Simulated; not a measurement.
C2H4O2: several calculations on one system

## 1. Relaxation

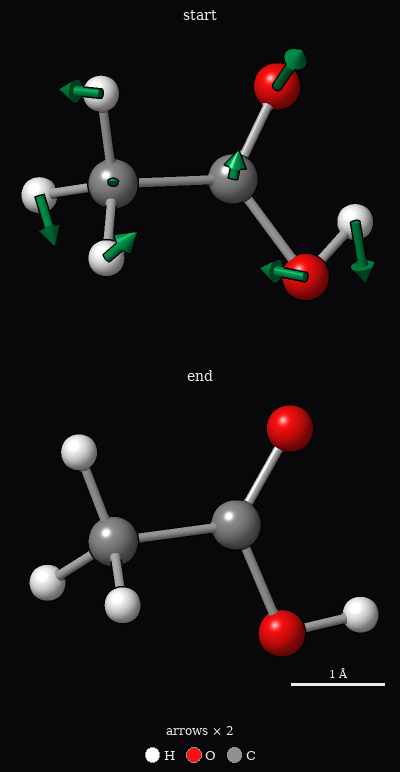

The structure of C₂H₄O₂ (started from a transition state, displaced along its imaginary mode) before (top) and after (bottom) a relaxation, at one scale. The green arrows give the displacements, 2 times their true length.

The picture is a ball-and-stick view, seen at a tilt.

Computed with RKS PBE0-D4/def2-TZVP.

Input
```yaml
crystal:
  periodic: [false, false, false]
  atoms:
    - {symbol: H, position_ang: [-0.669686, -0.874129, -1.702048]}
    - {symbol: O, position_ang: [0.462871, 0.374940, -1.483373]}
    - {symbol: C, position_ang: [-0.042482, -0.113515, -0.505697]}
    - {symbol: C, position_ang: [0.234259, 0.314250, 0.888527]}
    - {symbol: O, position_ang: [-0.906438, -1.077970, -0.851840]}
    - {symbol: H, position_ang: [1.259215, 0.685868, 0.901151]}
    - {symbol: H, position_ang: [-0.427644, 1.152696, 1.119843]}
    - {symbol: H, position_ang: [0.089806, -0.462242, 1.633437]}
basis:
  gaussian: {orbitals: def2-TZVP}
hamiltonian: {xc: pbe0, dispersion: d4}
relax: {f_tol: 0.005, max_steps: 200}
```

Q: Describe what moved and what it gained.

A: The energy falls by 0.787 eV in 15 accepted moves (18 points after the start). The largest force component goes from 5.1 to 0.0028 eV/Å. The line search rejected the trial steps at points 5, 8, 9 of the run, counted from 0. O2 moves most after the best rigid fit: 0.44 Å. By element the largest moves are O 0.44 Å, H 0.38 Å, C 0.17 Å. Among the contacts that change: H1–O5 0.906 → 0.967 Å, C3–C4 1.484 → 1.495 Å, C3–O5 1.340 → 1.346 Å. Among the angles between lasting bonds that change: H1–O5–C3 85.0° → 106.5°, C4–C3–O5 124.8° → 111.6°, O2–C3–O5 110.7° → 122.4°. Among other motions, groups turn about C3–C4 by about 30°.

## 2. Relaxation

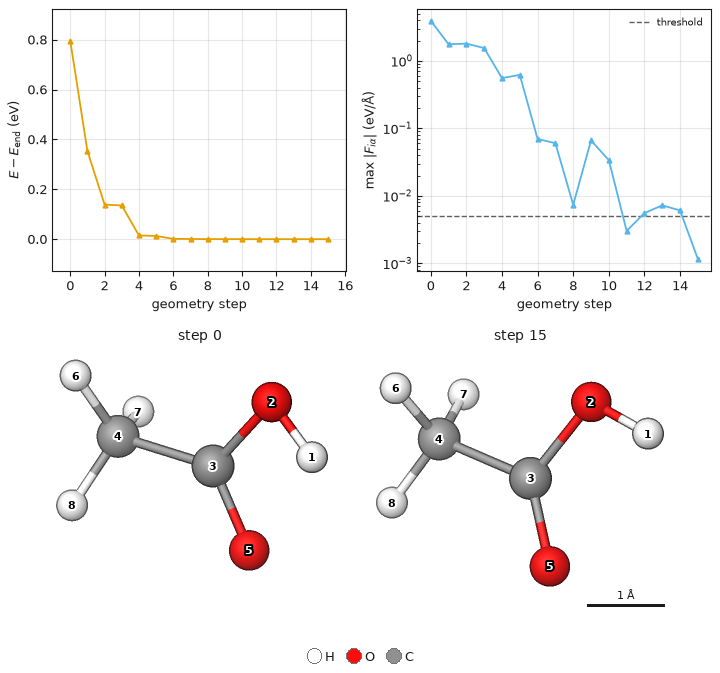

First and last geometry of a relaxation of C$_{2}$H$_{4}$O$_{2}$ (started from a transition state, displaced along its imaginary mode), with the history of the run. Style: ball-and-stick. Shown at a tilt.

All numbers below come from an electronic-structure code, RKS PBE0-D4/def2-TZVP. (force threshold 0.005 eV/Å; at most 200 steps)

Question: Did the run converge, and what did it change?

Answer: It converged. O5 moves most after the best rigid fit: 0.40 Å. Largest moves by element: O 0.40 Å, H 0.38 Å, C 0.17 Å. Near-neighbour distances that change, for instance: H1–O2 0.904 → 0.967 Å, C3–C4 1.484 → 1.495 Å, C4–H6 1.086 → 1.092 Å, O2–C3 1.341 → 1.346 Å. Bond angles that change, for instance: H1–O2–C3 84.9° → 106.4°, O2–C3–C4 124.8° → 111.6°, O2–C3–O5 110.6° → 122.4°. Among other motions, groups turn about C3–C4 by about 30°. The energy falls by 0.797 eV in 15 geometry steps. Largest force component: 3.9 eV/Å at the start, 0.0012 eV/Å at the end.

```json
{"step": "0", "E − E(0), eV": "0.0000", "largest force component, eV/Å": "3.9350"}
{"step": "1", "E − E(0), eV": "-0.4428", "largest force component, eV/Å": "1.7600"}
{"step": "2", "E − E(0), eV": "-0.6578", "largest force component, eV/Å": "1.7990"}
{"step": "3", "E − E(0), eV": "-0.6615", "largest force component, eV/Å": "1.5460"}
{"step": "4", "E − E(0), eV": "-0.7815", "largest force component, eV/Å": "0.5552"}
{"step": "5", "E − E(0), eV": "-0.7837", "largest force component, eV/Å": "0.6191"}
{"step": "6", "E − E(0), eV": "-0.7953", "largest force component, eV/Å": "0.0696"}
{"step": "7", "E − E(0), eV": "-0.7958", "largest force component, eV/Å": "0.0602"}
{"step": "8", "E − E(0), eV": "-0.7963", "largest force component, eV/Å": "0.0074"}
{"step": "9", "E − E(0), eV": "-0.7965", "largest force component, eV/Å": "0.0661"}
{"step": "10", "E − E(0), eV": "-0.7965", "largest force component, eV/Å": "0.0338"}
{"step": "11", "E − E(0), eV": "-0.7966", "largest force component, eV/Å": "0.0030"}
{"step": "12", "E − E(0), eV": "-0.7966", "largest force component, eV/Å": "0.0056"}
{"step": "13", "E − E(0), eV": "-0.7966", "largest force component, eV/Å": "0.0072"}
{"step": "14", "E − E(0), eV": "-0.7966", "largest force component, eV/Å": "0.0061"}
{"step": "15", "E − E(0), eV": "-0.7966", "largest force component, eV/Å": "0.0012"}
```

## 3. Reaction

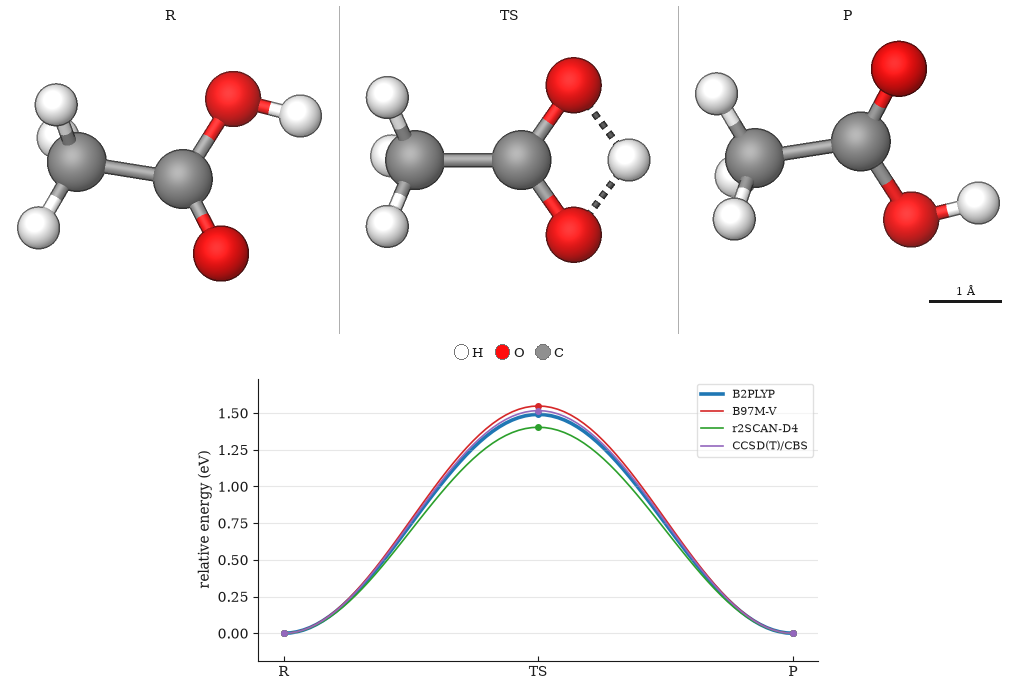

A reaction step of C2H4O2, with its energy diagram. The picture is a ball-and-stick view, seen face on. Dashed sticks mark bonds that form or break.

Stationary points at PBE0-D4/def2-TZVP, single-point energies with B2PLYP, B97M-V, r2SCAN-D4, CCSD(T)/CBS (def2-TZVPP where no basis is named). The energies are electronic, without zero-point or thermal terms, and both ends are the minima reached downhill from the saddle, with any fragments still in contact. CCSD(T)/CBS stands for a frozen-core estimate: MP2 correlation extrapolated from def2-TZVPP and def2-QZVPP, CCSD(T) minus MP2 from the smaller set.

Describe the step and its energetics.

Answer. From R over the saddle to P, a bond forms: H–O (2.27 → 1.29 → 0.97 Å). A bond breaks: H–O (0.97 → 1.29 → 2.27 Å). The saddle has one imaginary mode, 1891i cm⁻¹. With B2PLYP the barrier is 1.49 eV from R and 1.49 eV from P, and P lies 0.00 eV above R.

```
      level  barrier from R (eV)  barrier from P (eV)  P less R (eV)
     B2PLYP                 1.49                 1.49           0.00
     B97M-V                 1.55                 1.55           0.00
  r2SCAN-D4                 1.40                 1.40           0.00
CCSD(T)/CBS                 1.52                 1.52           0.00
```

Against CCSD(T)/CBS, B2PLYP comes closest on the barrier from R (−0.03 eV) and r2SCAN-D4 misses most (−0.11 eV).

Timing: 14 of the runs behind this (inputs of 8 atoms) took 3.1 to 77 s of wall time each (median 7.3 s), on 2 threads (processor not recorded). Of these: r2SCAN-D4/def2-TZVPP (3 runs), 3.1 to 3.3 s each; B97M-V/def2-TZVPP (3 runs), 7 to 8 s each; PBE0-D4/def2-TZVP (2 runs), 37 to 43 s each; PBE0-D4/def2-TZVP vibrational analysis (3 runs), 75 to 77 s each. Each time covers all that its run computed. The program was a development build.
